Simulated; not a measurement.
# Screening of a field by eight layers of LiBr(110)

Eight layers of LiBr(110) in a weak electric field along the normal (PBEsol in the unnamed code), with the atoms held in place. The curve is the change of the local field over that of the applied one, averaged over planes and then over 1.9 Å along z; ticks mark the 8 atomic layers.

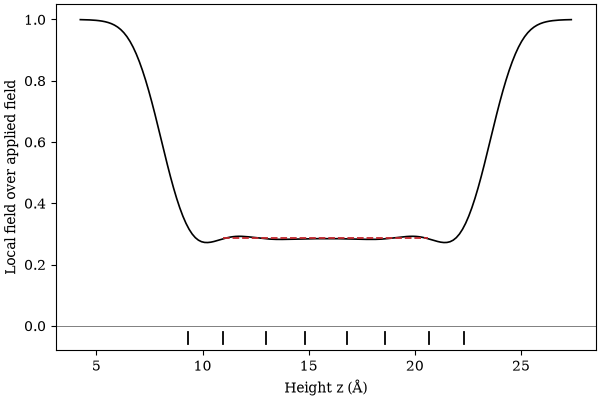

At the edges of the plot the field comes close to the applied one. In the middle it averages 0.29 of the applied field (dashed), whose inverse, about 3.5, is a rough figure for the permittivity of the interior across the layers, from the electrons alone since the atoms are held.

Unless a measurement is named, the values are calculated.

Wall times in the study that this comes from, which may hold more runs than are used here (unnamed code, SCF, PBEsol, LiBr, 16 atoms, k-mesh 8×6×1, cutoff 420 eV): 2 runs, 33 to 34 s each, on 4 threads of Arm Neoverse V1, shared host.
